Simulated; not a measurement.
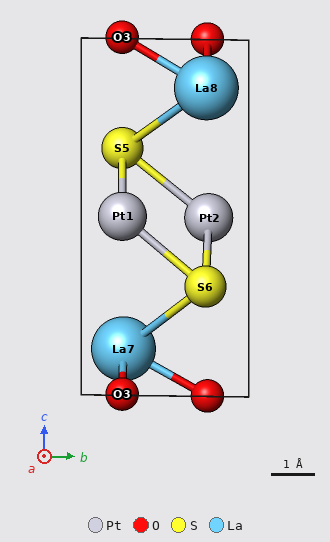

Fig. 1: The structure as given in the input (ball-and-stick view of the cell of the calculation, along the a axis; atoms are numbered from 1 in the order of the input).

LaPtSO: density-of-states calculation

The run: density-of-states calculation of LaPtSO (8 atoms in the cell). Method and program: DFT with r2SCAN, PAW plane waves, no spin polarisation.

The structure is a generated one, with these elements put on the sites of a known structure type; it need not be a known phase. Figures and captions count atoms from 1; the log counts them from 0 in places.

## What the program printed
```
La: projections on atomic orbitals take those of the free atom [Kr 4d10] 4f0 5s2 5p6 5d1 6s2, of charge +0.00 (hamiltonian.pseudopotentials.projection_atoms); the dataset's partial waves leave at most 1.9e-5 of an orbital's norm unspanned inside its sphere
band count auto-derived: 51 (N_el = 82.0; filled up to band 41; 50 by the electrons, moments and atoms)
Engine: dft, x86_64-unknown-linux-gnu
Pseudopotentials: kind: paw
Pseudopotential: Pt, paw, valence charge 18, recommended cutoff 500 eV (meta_gga), Pt.paw
Pseudopotential: O, paw, valence charge 6, recommended cutoff 500 eV (meta_gga), O.paw
Pseudopotential: S, paw, valence charge 6, recommended cutoff 500 eV (meta_gga), S.paw
Pseudopotential: La, paw, valence charge 11, recommended cutoff 500 eV (meta_gga), La.paw
Functional definition: r2SCAN
  parameter k0 = 0.174
  parameter k1 = 0.065
  parameter a1 = 4.9479
  exchange = r2scan_x(k0 = k0, k1 = k1, a1 = a1)
  correlation = r2scan_c
Crystal: 8 atoms, lattice volume = 126.035 Å³
Basis set: ecut = 500 eV, 3159 PW (Γ), exchange–correlation on 120×120×256 points (64 copies of the dense FFT grid, shifted against one another)
Bands: 51, of which v1, the nominal top of the filled ones, is band 41 counted from 1 (40 counted from 0)
Symmetry: 1 space group operations
Space group: P1 (ITA 1), of the structure as read, at distance tolerance 5.0e-5 Å
k-points: 25 of 50 (time reversal used)
Non-local potential: Pt, projectors of the file, l = 0: 3, l = 1: 2, l = 2: 2, l = 3: 1
Non-local potential: O, projectors of the file, l = 0: 2, l = 1: 2, l = 2: 1
Non-local potential: S, projectors of the file, l = 0: 2, l = 1: 2, l = 2: 2
Non-local potential: La, projectors of the file, l = 0: 3, l = 1: 2, l = 2: 2, l = 3: 3
PAW form: soft (Blöchl's): semilocal exchange-correlation on the pseudo side does not see the compensation charge
PAW frozen core: Pt, regenerated for the run's functional (the file was generated under x = pbe(κ = 0.804, μ = 0.2195149727645171), c = pbe(β = 0.06672455060314922))
PAW frozen core: O, regenerated for the run's functional (the file was generated under x = pbe(κ = 0.804, μ = 0.2195149727645171), c = pbe(β = 0.06672455060314922))
PAW frozen core: S, regenerated for the run's functional (the file was generated under x = pbe(κ = 0.804, μ = 0.2195149727645171), c = pbe(β = 0.06672455060314922))
PAW frozen core: La, regenerated for the run's functional (the file was generated under x = pbe(κ = 0.804, μ = 0.2195149727645171), c = pbe(β = 0.06672455060314922))
PAW one-centre angular grid: Pt, 590 points (default); XC on 160 Gauss nodes
PAW one-centre angular grid: O, 302 points (default); XC on 160 Gauss nodes
PAW one-centre angular grid: S, 302 points (default); XC on 160 Gauss nodes
PAW one-centre angular grid: La, 974 points (default); XC on 160 Gauss nodes
Initial density: read from a saved state, or passed on in memory by an earlier SCF of this step, an earlier step, the calling program or the single point that the run made first
Initial wavefunctions: pseudopotential atomic-orbital guess
Functional: x = r2scan, c = r2scan; τ floored in thin density (d = 2e-4 eV/Å³)
iter 1 solved again at ethr=9.68e-7 eV; its pass at ethr=3.10e-3 eV (dr2=7.94e-4 eV) is discarded
SCF iter   1: F=-40560.974603 eV  HF=-40560.963623 eV  |F-HF|=1.10e-2  |Δ(HF+E_count)|=         —  Δρ=1.76e-3  dr2=6.85e-4  dr2_τ=2.04e-3  ethr=9.68e-7  ⟨swp⟩=3.0  Hψ=8520  notcnv=0
preconditioner: auto → Kerker (q_TF=auto, 2.540 Å⁻¹)  [metal: Δε(μ)=0.032 eV  Ē_g=11.293 eV  σ=0.125 eV  W_gap=0.06  n_scr=38 (ndim 8)  ℏωp=26.0 eV  f_vac=0.000  D(μ)=6.08/eV (n_scr^D=54)]
SCF iter   2: F=-40560.975208 eV  HF=-40560.974173 eV  |F-HF|=1.04e-3  |Δ(HF+E_count)|=   1.06e-2  Δρ=9.24e-4  dr2=1.55e-4  dr2_τ=2.48e-4  ethr=8.35e-7  ⟨swp⟩=2.0  Hψ=2305  notcnv=0
SCF iter   3: F=-40560.975278 eV  HF=-40560.975270 eV  |F-HF|=8.46e-6  |Δ(HF+E_count)|=   1.10e-3  Δρ=1.58e-4  dr2=2.98e-5  dr2_τ=7.95e-6  ethr=1.89e-7  ⟨swp⟩=2.0  Hψ=2327  notcnv=0
SCF iter   4: F=-40560.975290 eV  HF=-40560.975294 eV  |F-HF|=4.75e-6  |Δ(HF+E_count)|=   2.43e-5  Δρ=5.26e-5  dr2=8.99e-6  dr2_τ=5.28e-7  ethr=3.64e-8  ⟨swp⟩=2.0  Hψ=1811  notcnv=0
SCF iter   5: F=-40560.975294 eV  HF=-40560.975296 eV  |F-HF|=1.46e-6  |Δ(HF+E_count)|=   1.35e-6  Δρ=3.18e-5  dr2=2.08e-6  dr2_τ=1.91e-7  ethr=1.10e-8  ⟨swp⟩=2.0  Hψ=1744  notcnv=0
SCF iter   6: F=-40560.975295 eV  HF=-40560.975295 eV  |F-HF|=4.00e-7  |Δ(HF+E_count)|=   2.71e-7  Δρ=1.13e-5  dr2=5.52e-7  dr2_τ=1.79e-8  ethr=2.53e-9  ⟨swp⟩=2.0  Hψ=2043  notcnv=0
SCF iter   7: F=-40560.975295 eV  HF=-40560.975295 eV  |F-HF|=3.33e-9  |Δ(HF+E_count)|=   4.58e-8  Δρ=4.04e-6  dr2=4.15e-8  dr2_τ=3.89e-9  ethr=1.22e-10  ⟨swp⟩=11.6  Hψ=10564  notcnv=0
SCF 1 converged in 7 iterations: F = -40560.975295 eV  dr2 = 4.15e-8
  greatest PAW one-centre occupation: 1.000 electrons in one spin orbital (limit 2), on the Pt atom at site 1 (counted from 0), in its partial waves of l = 0
SCF converged after 7 iterations
Free energy (F): -40560.975295 eV
Harris-Foulkes:  -40560.975295 eV  (|F-HF|=3.33e-9)
Internal energy: -40560.679232 eV  (E = F + TS)
E sigma→0 (E₀):  -40560.827264 eV
Entropy (-TS):   -0.296064 eV (-37.008 meV/atom)
Fermi energy:    15.380560 eV
--- Per-component energies (eV) ---
  E_band       = -412.433016
  E_kinetic    = 2258.906277
  E_local      = -6388.933376  (includes V_loc(G=0)·N_el)
  E_nonlocal   = 749.232946
  E_hartree    = 2553.866890
  E_xc         = -1105.627421
  E_vxc        = -1411.748018  (∫ρ·V_xc dr)
  E_paw        = -31378.704903  (= ΣΔE_a)
  E_vpaw       = -810.037326  (= ΣTr[D̂ρ^β])
  E_aug_tail   = 0.002488  (compensation charges beyond the density's cutoff)
  E_vtau       = 82.402025  (kinetic-family band-sum trace: ∫τ·v_τ [+ j·A + Jᵃ·Aᵃ] dr)
  E_ewald      = -7248.812754
  E_core_change = -0.609379  (= ΣΔE_core)
  E_smearing   = -0.296064  (= −TS)
  E_closure    = 0.000000  (closes the sum)
  Σ components = -40560.975295   (vs F -40560.975295, Δ=0.00e0)
--- Forces (eV/Å), atoms counted from 1 ---
  atom   1  Pt    -0.42809145     0.51238318     0.04640224
  atom   2  Pt     0.27881929    -0.26409497    -0.21043280
  atom   3  O      0.08626894     0.29793860    -0.75981294
  atom   4  O      0.19573947    -0.34570739    -0.29166485
  atom   5  S      0.18282786    -0.07647212     0.21515795
  atom   6  S      0.13863315    -0.04887311     0.02471114
  atom   7  La    -0.29960603     0.14370368     4.56352965
  atom   8  La    -0.15460078    -0.21887473    -3.58790989
  max |Σ_I F_I| component: 1.95e-5 eV/Å
--- Stress (GPa, compression-positive) ---
       23.447775      -0.203678       0.121232
       -0.203678      21.003998       1.469850
        0.121232       1.469850      18.485850
  P = ⅓ Tr σ = 20.9792 GPa (209.792 kbar)
--- Band table (eV; the first three rows and the last of 25) ---
  k-point 0: bands = ["-85.0907", "-85.0574", "-38.9272", "-38.9117", "-38.7509", "-38.6776", "-38.6517", "-38.6172", "-17.3371", "-16.7471", "-5.5795", "-4.7924", "-1.1139", "-1.0395", "-0.5547", "-0.3242", "-0.1106", "0.5033", "1.1825", "1.9234", "7.6718", "8.4628", "8.9332", "8.9542", "9.6272", "9.8364", "10.0789", "10.5037", "10.5224", "11.0211", "11.0703", "11.7868", "11.8221", "12.3360", "12.5595", "13.3742", "14.0624", "14.2474", "14.4235", "15.4384", "15.5602", "15.7744", "16.6020", "17.9664", "18.8884", "18.9618", "19.3136", "19.4146", "19.5958", "19.6481", "19.7050"]
  k-point 1: bands = ["-85.0907", "-85.0574", "-38.9272", "-38.9117", "-38.7509", "-38.6776", "-38.6517", "-38.6172", "-17.3372", "-16.7471", "-5.5797", "-4.7924", "-1.1072", "-1.0375", "-0.5307", "-0.3630", "-0.1106", "0.4893", "1.2135", "1.9128", "7.6876", "8.4293", "8.9467", "8.9608", "9.6266", "9.8334", "10.1071", "10.4623", "10.5167", "11.0605", "11.0829", "11.7617", "11.7953", "12.3463", "12.5553", "13.3571", "14.0549", "14.2464", "14.4823", "15.4306", "15.5262", "15.8131", "16.5793", "18.0127", "18.8609", "18.9527", "19.3084", "19.4060", "19.5957", "19.6442", "19.6837"]
  k-point 2: bands = ["-85.0864", "-85.0617", "-38.8860", "-38.8705", "-38.7519", "-38.6947", "-38.6865", "-38.6532", "-17.1855", "-16.7844", "-5.8410", "-5.5156", "-0.8796", "-0.8291", "-0.5703", "-0.2422", "0.0154", "1.0438", "1.3483", "1.5599", "8.3773", "8.9508", "9.0227", "9.1781", "9.7294", "10.2457", "10.3118", "10.3583", "10.7837", "10.8275", "10.9567", "11.3740", "11.9197", "12.0810", "12.2694", "12.9610", "13.0924", "13.3857", "14.7253", "15.0070", "15.1006", "15.1867", "17.2392", "18.1115", "18.8176", "19.0968", "19.3465", "19.4150", "19.4633", "19.6181", "19.6786"]
  k-point 24: bands = ["-85.0837", "-85.0642", "-38.8824", "-38.8451", "-38.7496", "-38.7284", "-38.6914", "-38.6504", "-17.0628", "-16.7977", "-6.1128", "-5.9298", "-0.9629", "-0.6661", "-0.4445", "-0.2084", "0.1858", "0.7693", "1.5754", "1.9078", "8.4607", "8.9601", "9.2981", "9.5366", "9.5805", "10.0379", "10.5649", "10.7482", "10.8880", "10.9955", "11.2501", "11.3807", "11.7496", "11.8699", "12.1680", "12.2915", "12.6808", "13.0254", "14.4956", "14.6749", "15.1110", "15.2359", "17.5655", "18.0249", "18.8944", "19.0086", "19.4154", "19.4468", "19.5083", "19.6087", "19.7290"]
--- Löwdin populations: 8 sites ---
  site symbol       q [e]
     0     Pt     17.6519
     1     Pt     17.6515
     2      O      6.4187
     3      O      6.4208
     4      S      6.2218
     5      S      6.2396
     6     La     10.4654
     7     La     10.4486
  spilling = 0.005874 (of n_electrons = 82.000000)
```

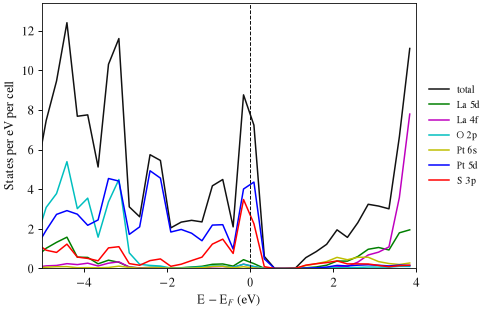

Fig. 2: Density of states (projected on Löwdin-orthogonalised atomic shells), with energies from the Fermi level. There are states at the Fermi level: a metal at this level of theory.

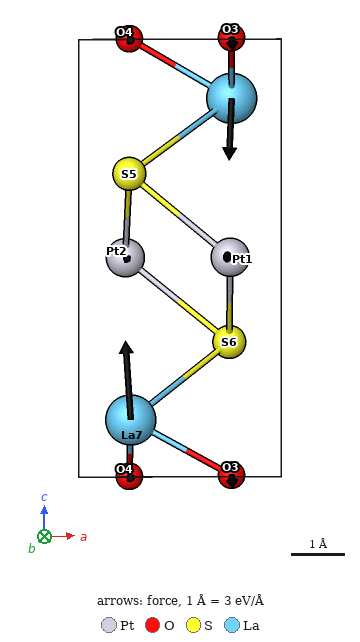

Fig. 3: Forces on the atoms as black arrows (ball-and-stick view of the cell of the calculation, along the b axis; atoms are numbered from 1 in the order of the input); the smallest are left out. The largest act on La7 (4.58 eV/Å); La8 (3.60 eV/Å). The geometry is not a stationary point of this energy.

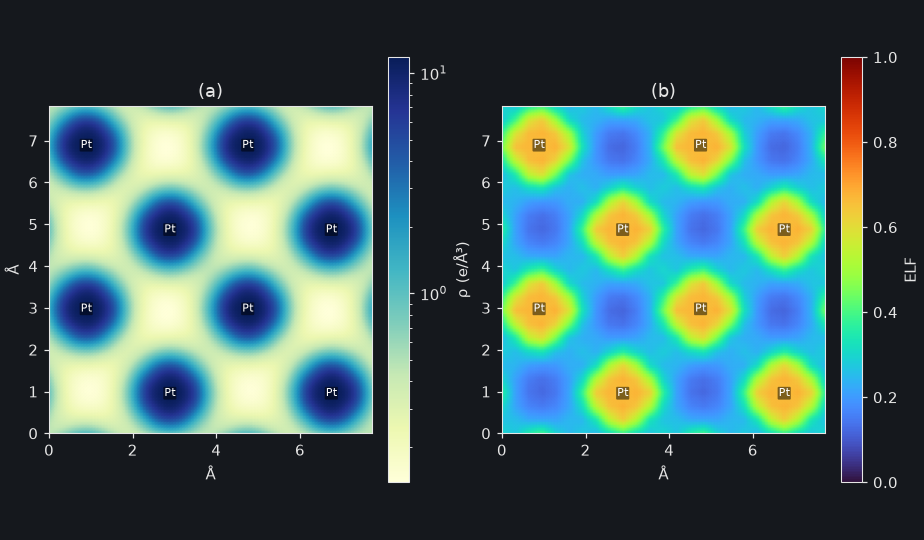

Fig. 4: (a) valence pseudo-density; (b) electron localisation function on the plane of lattice vectors 1 and 2 of the input at fractional height 0.502 along vector 3, 2 × 2 cells, interpolated from points about 0.3 Å apart. The plane passes within 0.2 Å of Pt sites. The density in this plane falls to 0.14 e/Å³ at its lowest. The fields are smooth PAW fields, not the true ones close to the nuclei.

The run was set up as follows.

## Input
```yaml
crystal:
  lattice:
    - [3.86157017, -0.0003865, 0.00516985]
    - [-0.0003865, 3.91295434, -0.02557346]
    - [0.01153776, -0.05707594, 8.34149404]
  atoms:
    - { symbol: Pt, position: [0.748032, 0.245261, 0.501658] }
    - { symbol: Pt, position: [0.230333, 0.761237, 0.501146] }
    - { symbol: O, position: [0.754336, 0.244084, 0.003562] }
    - { symbol: O, position: [0.250122, 0.753548, 0.001613] }
    - { symbol: S, position: [0.249885, 0.2455, 0.692928] }
    - { symbol: S, position: [0.743466, 0.741648, 0.308068] }
    - { symbol: La, position: [0.257146, 0.251896, 0.130405] }
    - { symbol: La, position: [0.755314, 0.747327, 0.864776] }
kpoints:
  mp_grid: { grid: [5, 5, 2], shift: [0.0, 0.5, 0.5] }
magnetization:
  spin_polarized: false
scf:
  occupations: { method: fermi_dirac, width: 0.1254 }
  lower_state_search: "off"
  max_iter: 200
hamiltonian:
  pseudopotentials: { kind: paw }
  xc: r2scan
basis:
  ecutwfc: 500
  fft_grid_basis: typed
output:
  forces: true
  stress: true
  eigenvalues: true
  populations: true
  elf: true
  write_potential: true
  volumetric_format: npy
  dos:
    e_range: [-12, 8]
    de: 0.05
    projected: { site_lists: { La: [La], O: [O], Pt: [Pt], S: [S] } }
checkpoint:
  read: saved_state
```

Run as:
```bash
dft run input.yaml --threads 1 --pin off --max-ram 2560MiB --backend cpu --events-out ev --progress --plain --runs-dir out
```

## Summary

| quantity | value |
| --- | --- |
| outcome | converged |
| space group (tolerance 0.01 Å) | P1 (1) |
| electrons treated | 82 |
| free energy | −40560.9753 eV |
| Fermi energy | 15.381 eV |
| pressure | 20.98 GPa |
| electronic character | metal |
| largest force (length of the vector) | 4.576 eV/Å |
| hardware | 1 thread of an x86-64 CPU, shared host |
| wall time | 28 s |
| peak memory | 0.71 GiB |

## Remarks

Spin–orbit coupling is left out, which matters for Pt. The cell is under a pressure of 21 GPa at this level, so it is not at its equilibrium volume.
